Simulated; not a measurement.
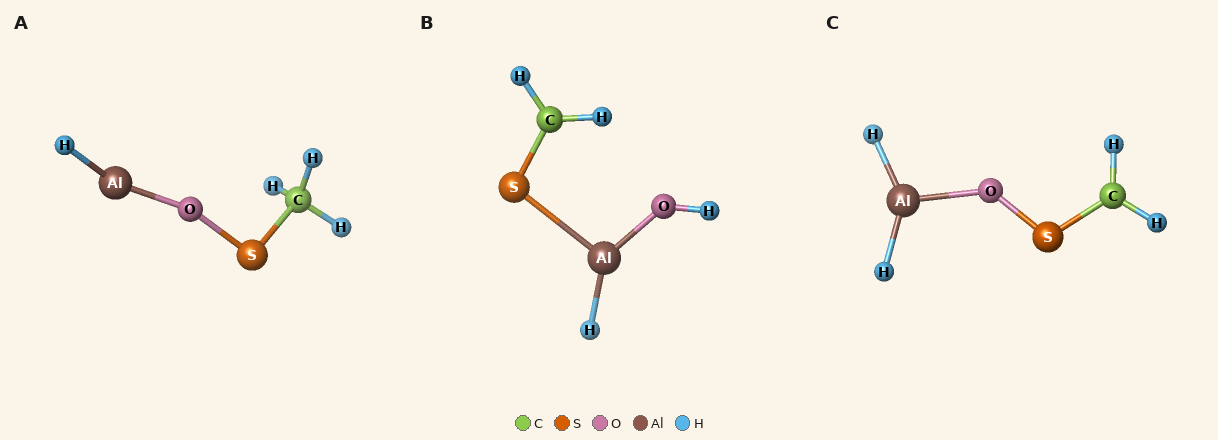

3 stationary structures of one formula. The species has charge +1 and is a spin singlet. Geometries: PBE-D4/def2-SVP. Electronic energies: PBE-D4/def2-SVP, without zero-point energy. No frequency run is at hand to confirm each as a minimum. Each is one conformer, not always the lowest.

### Rank them by energy, lowest first.

B is lowest (Cs); A lies 36.7 kcal/mol above it, C lies 39.4 kcal/mol above it (Cs).

Run times: 3 timed runs behind this (inputs of 8 atoms) took 8.5 to 61 s of wall time each, on 2 threads of Arm Neoverse V1. The hosts were shared, and the program was a development build.
